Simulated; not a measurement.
Take the following structure.

```
Th Ga
1.0
     8.07161    0.00000    0.00000
     0.00000    8.07161    0.00000
     0.00000    0.00000    4.31205
Th Ga
6 4
Cartesian
  0.0000 0.0000 0.0000
  4.0358 4.0358 0.0000
  1.4184 5.4542 2.1560
  5.4542 6.6532 2.1560
  2.6174 1.4184 2.1560
  6.6532 2.6174 2.1560
  3.0788 7.1146 0.0000
  7.1146 4.9928 0.0000
  0.9570 3.0788 0.0000
  4.9928 0.9570 0.0000
```

Before looking at a picture, describe the arrangement of atoms.

The formula is Th$_{3}$Ga$_{2}$. The structure has P4/mbm (No. 127) symmetry and a primitive tetragonal lattice. The cell comprises 2 formula units: 6 Th, 4 Ga. Ga is coordinated by eight Th and one Ga (3.19 to 3.24 Å to Th, 2.71 Å to Ga). Th takes two kinds of site: 2a with four Ga in a square planar arrangement at 3.22 Å; 4h with six Ga at 3.19 to 3.24 Å. The bonds build a three-dimensional framework.

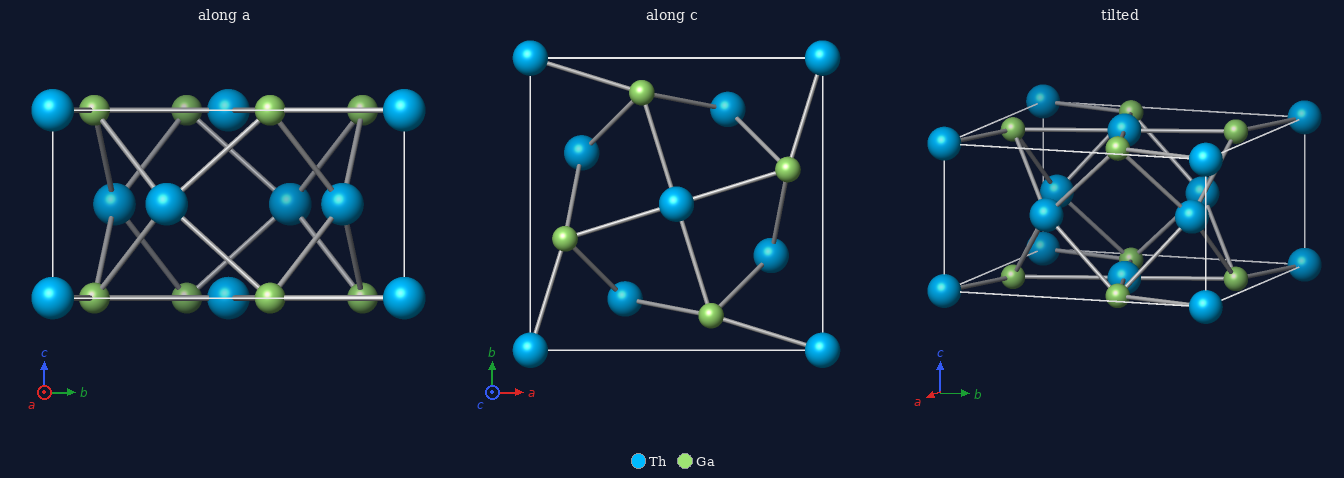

The image is a ball-and-stick drawing of a crystal, viewed along the a axis, along the c axis and slightly off an axis. The wireframe shows the conventional unit cell.

Its origin is a structure type known for this compound. It was relaxed at fixed volume with DFT PBEsol, scalar-relativistic, plane waves, PAW.

At this level of theory the cell isn't at rest (stretched, at -6 GPa), so its distances can differ from those at equilibrium, the more so the softer the solid.

Cost: the PBEsol fixed-volume relaxation behind this (10 atoms in its input) needed 7.7 s on 8 threads of Intel Xeon 6975P-C (Granite Rapids), with a peak memory of 1.6 GiB. The command was `dft run input.yaml --threads 8 --pin off --max-ram 12288MiB --backend cpu --events-out ev --progress --plain --runs-dir out`. The host was shared, so the time is rough. The program was a development build.
